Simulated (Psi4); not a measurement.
Property calculation, with input and output: SiH2ClO

The run: property calculation of SiH2ClO, multiplicity 2, SMILES O[SiH]Cl. Method and program: B3LYP/def2-TZVP, UKS (Psi4 1.11).

The geometry comes from this level: PBE0-D4/def2-TZVP.

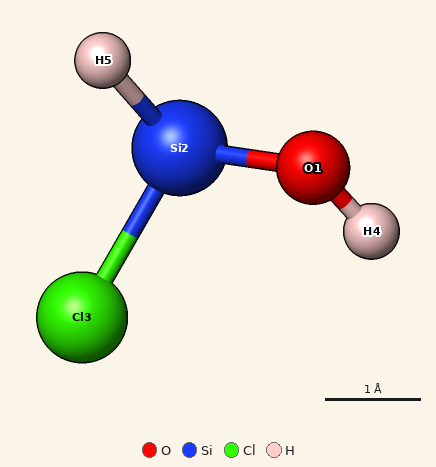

Figure 1. The structure as given in the input (ball-and-stick view, seen at a tilt; atoms are numbered from 1 in the order of the input). Bond lengths as drawn: Cl–Si 2.07 Å, H–O 0.96 Å, H–Si 1.49 Å and O–Si 1.64 Å.

## Results in brief

- outcome: converged
- total energy: −826.259472 hartree
- basis functions: 117
- ⟨S²⟩: 0.752
- dipole moment: 1.30 D
- hardware: 1 thread of AMD EPYC (Zen 4), 16 GiB of memory available, shared host
- wall time: 14 s
- peak memory: 0.98 GiB

## The input (clh2osi.in)
```
memory 1.6 GB

molecule system {
  0 2
  O     -0.806100    -0.432000    -0.746500
  Si    -0.092300     0.479800     0.414000
  Cl     1.606600    -0.440800     1.143600
  H     -1.024100    -1.343200    -0.540000
  H      0.316000     1.736300    -0.271100
  units angstrom
  symmetry c1
}

set {
  basis def2-TZVP
  reference uks
  puream true
  scf_type df
  dft_radial_points 99
  dft_spherical_points 590
  df_basis_scf cc-pvdz-jkfit
  maxiter 150
}

e_tot, wfn = energy("b3lyp", return_wfn=True)
oeprop(wfn, "DIPOLE", "QUADRUPOLE", "MULLIKEN_CHARGES", "LOWDIN_CHARGES", title="B3LYP")
print_variables()
```

Launch command:
```bash
psi4 -i clh2osi.in -o clh2osi.out -n 1
```

## Output
```
Psi4 1.11 release

   => Loading Basis Set <=

    Name: DEF2-TZVP
    Role: ORBITAL
    Keyword: BASIS

         ---------------------------------------------------------
                                   SCF
                              UKS Reference
                        1 Threads,   1525 MiB Core
         ---------------------------------------------------------

  ==> Geometry <==

    Molecular point group: c1
    Full point group: C1

    Geometry (in Angstrom), charge = 0, multiplicity = 2:

       Center              X                  Y                   Z               Mass
    ------------   -----------------  -----------------  -----------------  -----------------
         O           -1.300089042646    -0.326948714374    -1.225958125146    15.994914619570
         SI          -0.586289042646     0.584851285626    -0.065458125146    27.976926534650
         CL           1.112610957354    -0.335748714374     0.664141874854    34.968852682000
         H           -1.518089042646    -1.238148714374    -1.019458125146     1.007825032230
         H           -0.177989042646     1.841351285626    -0.750558125146     1.007825032230

  Running in c1 symmetry.

  Rotational constants: A =      0.75516  B =      0.13693  C =      0.11878 [cm^-1]
  Rotational constants: A =  22639.08095  B =   4105.17035  C =   3560.94720 [MHz]
  Nuclear repulsion =  141.009384922701543

  Charge       = 0
  Multiplicity = 2
  Electrons    = 41
  Nalpha       = 21
  Nbeta        = 20

  ==> Algorithm <==

  SCF Algorithm Type is DF.
  DIIS enabled.
  MOM disabled.
  Fractional occupation disabled.
  Guess Type is SAD.
  Energy threshold   = 1.00e-06
  Density threshold  = 1.00e-06
  Integral threshold = 1.00e-12

  ==> Primary Basis <==

  Basis Set: DEF2-TZVP
    Blend: DEF2-TZVP
    Number of shells: 45
    Number of basis functions: 117
    Number of Cartesian functions: 132
    Spherical Harmonics?: true
    Max angular momentum: 3

  ==> DFT Potential <==

   => LibXC <=

    Version 7.1.2

   => Composite Functional: B3LYP <=

    B3LYP Hyb-GGA Exchange-Correlation Functional

    Deriv               =              1
    GGA                 =           TRUE
    Meta                =          FALSE

    Exchange Hybrid     =           TRUE
    MP2 Hybrid          =          FALSE

   => Exchange Functionals <=

    0.0800   Slater exchange
    0.7200         Becke 88

   => Exact (HF) Exchange <=

    0.2000               HF

   => Correlation Functionals <=

    0.1900   Vosko, Wilk & Nusair (VWN5_RPA)
    0.8100   Lee, Yang & Parr

   => LibXC Density Thresholds  <==

    XC_HYB_GGA_XC_B3LYP:  1.00E-15

   => Molecular Quadrature <=

    Radial Scheme          =       TREUTLER
    Pruning Scheme         =           NONE
    Nuclear Scheme         =       TREUTLER

    Blocking Scheme        =         OCTREE
    BS radius alpha        =              1
    Pruning alpha          =              1
    Radial Points          =             99
    Spherical Points       =            590
    Total Points           =         278826
    Total Blocks           =           2076
    Max Points             =            256
    Max Functions          =            114
    Weights Tolerance      =       1.00E-15

   => Loading Basis Set <=

    Name: CC-PVDZ-JKFIT
    Role: JKFIT
    Keyword: DF_BASIS_SCF

  ==> Integral Setup <==

  DFHelper Memory: AOs need 0.037 GiB; user supplied 0.407 GiB.
  SCF_SUBTYPE=INCORE selected. In-core MEM_DF algorithm will be used.
  Using in-core AOs.

  ==> MemDFJK: Density-Fitted J/K Matrices <==

    J tasked:                   Yes
    K tasked:                   Yes
    wK tasked:                   No
    Memory [MiB]:               416
    Algorithm:                 Core
    Schwarz Cutoff:           1E-12
    Mask sparsity (%):       2.7760
    Fitting Condition:        1E-10

   => Auxiliary Basis Set <=

  Basis Set: CC-PVDZ-JKFIT
    Blend: CC-PVDZ-JKFIT
    Number of shells: 114
    Number of basis functions: 340
    Number of Cartesian functions: 391
    Spherical Harmonics?: true
    Max angular momentum: 3

  Cached 100.0% of DFT collocation blocks in 0.711 [GiB].

  Minimum eigenvalue in the overlap matrix is 3.2870863088E-03.
  Reciprocal condition number of the overlap matrix is 6.1599630390E-04.
    Using symmetric orthogonalization.

  ==> Pre-Iterations <==

  SCF Guess: Superposition of Atomic Densities via on-the-fly atomic UHF (no occupation information).

   -------------------------
    Irrep   Nso     Nmo
   -------------------------
     A        117     117
   -------------------------
    Total     117     117
   -------------------------

  ==> Iterations <==

                           Total Energy        Delta E     RMS |[F,P]|

   @DF-UKS iter SAD:  -825.87645299626502   -8.25876e+02   0.00000e+00
   @DF-UKS iter   1:  -826.04062496674328   -1.64172e-01   6.96314e-03 ADIIS/DIIS
   @DF-UKS iter   2:  -825.39765846924320    6.42966e-01   1.23239e-02 ADIIS/DIIS
   @DF-UKS iter   3:  -826.24430431170367   -8.46646e-01   1.65911e-03 ADIIS/DIIS
   @DF-UKS iter   4:  -826.25853113880362   -1.42268e-02   4.01979e-04 ADIIS/DIIS
   @DF-UKS iter   5:  -826.25940421023711   -8.73071e-04   9.98652e-05 DIIS
   @DF-UKS iter   6:  -826.25946694574156   -6.27355e-05   2.61975e-05 DIIS
   @DF-UKS iter   7:  -826.25947114519352   -4.19945e-06   1.06185e-05 DIIS
   @DF-UKS iter   8:  -826.25947199529196   -8.50098e-07   3.41577e-06 DIIS
   @DF-UKS iter   9:  -826.25947209243043   -9.71385e-08   7.15884e-07 DIIS
  Energy and wave function converged.

  ==> Post-Iterations <==

   Electrons on quadrature grid:
      Nalpha   =   21.0000004421 ; deviation = 4.421e-07
      Nbeta    =   20.0000004541 ; deviation = 4.541e-07
      Ntotal   =   41.0000008963 ; deviation = 8.963e-07

   @Spin Contamination Metric:   2.001148344E-03
   @S^2 Expected:                7.500000000E-01
   @S^2 Observed:                7.520011483E-01
   @S   Expected:                5.000000000E-01
   @S   Observed:                5.000000000E-01

    Orbital Energies [Eh]
    ---------------------

    Alpha Occupied:

       1A   -101.521771     2A    -66.169533     3A    -19.157757
       4A     -9.455560     5A     -7.214649     6A     -7.209987
       7A     -7.209558     8A     -5.325399     9A     -3.685712
      10A     -3.683799    11A     -3.681365    12A     -1.036292
      13A     -0.833220    14A     -0.586610    15A     -0.478895
      16A     -0.418682    17A     -0.397205    18A     -0.376114
      19A     -0.341815    20A     -0.334571    21A     -0.220461

    Alpha Virtual:

      22A     -0.005179    23A      0.016283    24A      0.057336
      25A      0.065640    26A      0.152072    27A      0.153218
      28A      0.163862    29A      0.188460    30A      0.217789
      31A      0.223867    32A      0.248678    33A      0.286268
      34A      0.340114    35A      0.357207    36A      0.363471
      37A      0.392299    38A      0.411949    39A      0.438146
      40A      0.469795    41A      0.485527    42A      0.526668
      43A      0.559860    44A      0.564545    45A      0.601947
      46A      0.614573    47A      0.648394    48A      0.724273
      49A      0.897049    50A      0.920369    51A      0.936291
      52A      0.951139    53A      0.969154    54A      0.993944
      55A      1.041295    56A      1.051538    57A      1.093045
      58A      1.139197    59A      1.172837    60A      1.232742
      61A      1.243188    62A      1.294164    63A      1.385541
      64A      1.424211    65A      1.562952    66A      1.603384
      67A      1.676896    68A      1.733539    69A      1.759675
      70A      1.796683    71A      1.820733    72A      1.850103
      73A      1.858524    74A      1.931945    75A      1.951836
      76A      2.023083    77A      2.082294    78A      2.095120
      79A      2.111406    80A      2.157319    81A      2.181687
      82A      2.207553    83A      2.218427    84A      2.221424
      85A      2.263270    86A      2.298600    87A      2.413431
      88A      2.473008    89A      2.518379    90A      2.630456
      91A      2.661402    92A      2.707690    93A      2.833599
      94A      2.875972    95A      3.319928    96A      3.783301
      97A      5.106948    98A      5.115035    99A      5.149025
     100A      5.178186   101A      5.385133   102A      5.428402
     103A      6.038348   104A      6.132162   105A      6.200495
     106A      6.338728   107A      6.439926   108A      6.497187
     109A      6.535782   110A      6.811540   111A      6.969830
     112A     10.541180   113A     10.692446   114A     10.702814
     115A     11.225706   116A     24.790150   117A     43.381028

    Beta Occupied:

       1A   -101.520854     2A    -66.166144     3A    -19.154770
       4A     -9.454724     5A     -7.212944     6A     -7.209046
       7A     -7.208502     8A     -5.321333     9A     -3.681539
      10A     -3.679129    11A     -3.676368    12A     -1.029771
      13A     -0.828254    14A     -0.580081    15A     -0.467214
      16A     -0.409007    17A     -0.382577    18A     -0.366801
      19A     -0.334735    20A     -0.332366

    Beta Virtual:

      21A     -0.105986    22A      0.002424    23A      0.027963
      24A      0.067695    25A      0.075087    26A      0.155668
      27A      0.163207    28A      0.176506    29A      0.194626
      30A      0.231079    31A      0.235669    32A      0.259596
      33A      0.302964    34A      0.348354    35A      0.359436
      36A      0.369360    37A      0.396664    38A      0.419182
      39A      0.447480    40A      0.474906    41A      0.488895
      42A      0.532984    43A      0.566337    44A      0.571651
      45A      0.609399    46A      0.622837    47A      0.654947
      48A      0.727756    49A      0.910076    50A      0.926881
      51A      0.949016    52A      0.969083    53A      0.984940
      54A      1.010329    55A      1.050132    56A      1.076628
      57A      1.103881    58A      1.155467    59A      1.190896
      60A      1.245592    61A      1.265141    62A      1.310179
      63A      1.392039    64A      1.435488    65A      1.568048
      66A      1.609324    67A      1.679782    68A      1.736891
      69A      1.762565    70A      1.804499    71A      1.827284
      72A      1.856063    73A      1.863981    74A      1.936886
      75A      1.962007    76A      2.030952    77A      2.085647
      78A      2.099172    79A      2.115040    80A      2.161856
      81A      2.190422    82A      2.211478    83A      2.221254
      84A      2.226765    85A      2.267699    86A      2.301709
      87A      2.417897    88A      2.480690    89A      2.522227
      90A      2.641427    91A      2.666674    92A      2.712583
      93A      2.842325    94A      2.879895    95A      3.324386
      96A      3.785233    97A      5.112029    98A      5.120162
      99A      5.154765   100A      5.183486   101A      5.388153
     102A      5.432021   103A      6.055293   104A      6.136883
     105A      6.205199   106A      6.346355   107A      6.448357
     108A      6.504019   109A      6.543077   110A      6.818263
     111A      6.972373   112A     10.546482   113A     10.694877
     114A     10.703604   115A     11.229694   116A     24.791536
     117A     43.384048

    Final Occupation by Irrep:
              A
    DOCC [    20 ]
    SOCC [     1 ]
    NA   [    21 ]
    NB   [    20 ]

  @DF-UKS Final Energy:  -826.25947209243043

   => Energetics <=

    Nuclear Repulsion Energy =            141.0093849227015426
    One-Electron Energy =               -1422.5323900926650822
    Two-Electron Energy =                 502.5009896960366973
    DFT Exchange-Correlation Energy =     -47.2374566185033942
    Empirical Dispersion Energy =           0.0000000000000000
    VV10 Nonlocal Energy =                  0.0000000000000000
    Total Energy =                       -826.2594720924304283

  UHF NO Occupations:
  HONO-2 :   19  A 1.9998617
  HONO-1 :   20  A 1.9992918
  HONO-0 :   21  A 1.0000000
  LUNO+0 :   22  A 0.0007082
  LUNO+1 :   23  A 0.0001383
  LUNO+2 :   24  A 0.0000858
  LUNO+3 :   25  A 0.0000214

Computation Completed

Properties will be evaluated at   0.000000,   0.000000,   0.000000 [a0]

Properties computed using the SCF density matrix

 Multipole Moments:

 ------------------------------------------------------------------------------------
     Multipole            Electronic (a.u.)      Nuclear  (a.u.)        Total (a.u.)
 ------------------------------------------------------------------------------------

 L = 1.  Multiply by 2.5417464519 to convert [e a0] to [Debye]
 Dipole X            :          2.1923498           -2.6275711           -0.4352213
 Dipole Y            :         -1.1495902            0.8840190           -0.2655712
 Dipole Z            :          2.3292773           -2.2746315            0.0546459
 Magnitude           :                                                    0.5127688

 ------------------------------------------------------------------------------------

	total time  =         12 seconds =       0.20 minutes

Properties will be evaluated at   0.000000,   0.000000,   0.000000 [a0]

Properties computed using the B3LYP density matrix

 Multipole Moments:

 ------------------------------------------------------------------------------------
     Multipole            Electronic (a.u.)      Nuclear  (a.u.)        Total (a.u.)
 ------------------------------------------------------------------------------------

 L = 1.  Multiply by 2.5417464519 to convert [e a0] to [Debye]
 Dipole X            :          2.1923498           -2.6275711           -0.4352213
 Dipole Y            :         -1.1495902            0.8840190           -0.2655712
 Dipole Z            :          2.3292773           -2.2746315            0.0546459
 Magnitude           :                                                    0.5127688

 L = 2.  Multiply by 1.3450342976 to convert [e a0^2] to [Debye ang]
 Quadrupole XX       :       -172.7649566          148.9661401          -23.7988165
 Quadrupole XY       :         23.7706674          -22.1355607            1.6351067
 Quadrupole XZ       :        -99.0275789           98.3156159           -0.7119630
 Quadrupole YY       :        -65.9666798           44.5805564          -21.3861234
 Quadrupole YZ       :          5.2286683           -4.4277775            0.8008908
 Quadrupole ZZ       :       -101.2756629           75.6524406          -25.6232223
 Traceless XX        :        -59.4291902           59.2330944           -0.1960957
 Traceless YY        :         47.3690866          -45.1524893            2.2165973
 Traceless ZZ        :         12.0601035          -14.0806051           -2.0205016

 ------------------------------------------------------------------------------------
  Mulliken Charges: (a.u.)
   Center  Symbol    Alpha    Beta     Spin     Total
       1     O     4.27295  4.20330  0.06965 -0.47625
       2    SI     7.16469  6.40878  0.75591  0.42652
       3    CL     8.66099  8.58156  0.07943 -0.24256
       4     H     0.33835  0.34052 -0.00217  0.32114
       5     H     0.56301  0.46584  0.09717 -0.02885

   Total alpha = 21.00000, Total beta = 20.00000, Total charge = -0.00000

  Lowdin Charges: (a.u.)
   Center  Symbol    Alpha    Beta     Spin     Total
       1     O     4.10189  4.01810  0.08378 -0.11999
       2    SI     7.48161  6.71616  0.76545 -0.19777
       3    CL     8.45121  8.36020  0.09101  0.18860
       4     H     0.41592  0.41041  0.00551  0.17367
       5     H     0.54938  0.49513  0.05425 -0.04451

  Total alpha = 21.00000, Total beta = 20.00000, Total charge = -0.00000

  Variable Map:
  ----------------------------------------------------------------------------
  "CURRENT ENERGY"              =>    -826.259472092430
  "CURRENT REFERENCE ENERGY"    =>    -826.259472092430
  "DD SOLVATION ENERGY"         =>       0.000000000000
  "DFT FUNCTIONAL TOTAL ENERGY" =>    -826.259472092430
  "DFT TOTAL ENERGY"            =>    -826.259472092430
  "DFT VV10 ENERGY"             =>       0.000000000000
  "DFT XC ENERGY"               =>     -47.237456618503
  "GRID ELECTRONS ALPHA"        =>      21.000000442143
  "GRID ELECTRONS BETA"         =>      20.000000454112
  "GRID ELECTRONS TOTAL"        =>      41.000000896255
  "NUCLEAR REPULSION ENERGY"    =>     141.009384922702
  "ONE-ELECTRON ENERGY"         =>   -1422.532390092665
  "PCM POLARIZATION ENERGY"     =>       0.000000000000
  "PE ENERGY"                   =>       0.000000000000
  "SCF ITERATION ENERGY"        =>    -826.259472092430
  "SCF ITERATIONS"              =>       9.000000000000
  "SCF TOTAL ENERGY"            =>    -826.259472092430
  "TWO-ELECTRON ENERGY"         =>     502.500989696037
  "XC GRID RADIAL POINTS"       =>      99.000000000000
  "XC GRID SPHERICAL POINTS"    =>     590.000000000000
  "XC GRID TOTAL POINTS"        =>  278826.000000000000

  Array Variable Map:
  ----------------------------------------------------------------------------
  "B3LYP DIPOLE"                =>      -0.435221345775 ... 0.054645861035 1 by 3
  "B3LYP QUADRUPOLE"            =>     -23.798816477891 ... -25.623222308986 1 by 6
  "CURRENT DIPOLE"              =>      -0.435221345775 ... 0.054645861035 1 by 3
  "SCF DIPOLE"                  =>      -0.435221345775 ... 0.054645861035 1 by 3
  "SCF TOTAL ENERGIES"          =>    -825.876452996265 ... -826.259472092430 1 by 10

    Psi4 run time: 0:00:12.93
```

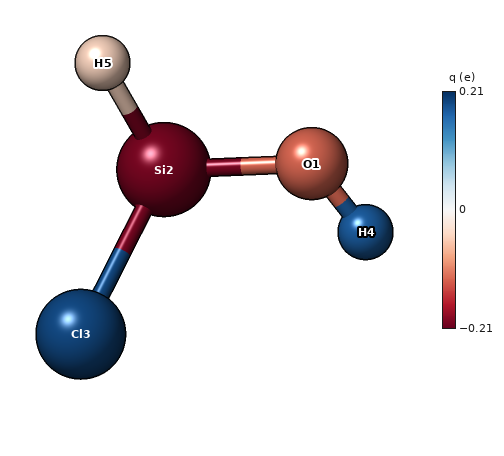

Figure 2. Löwdin charges, as the colour of each atom (ball-and-stick view, seen on its broad side; atoms are numbered from 1 in the order of the input). By element: O −0.12, Si −0.20, Cl +0.19 and H −0.04 to +0.17 e.
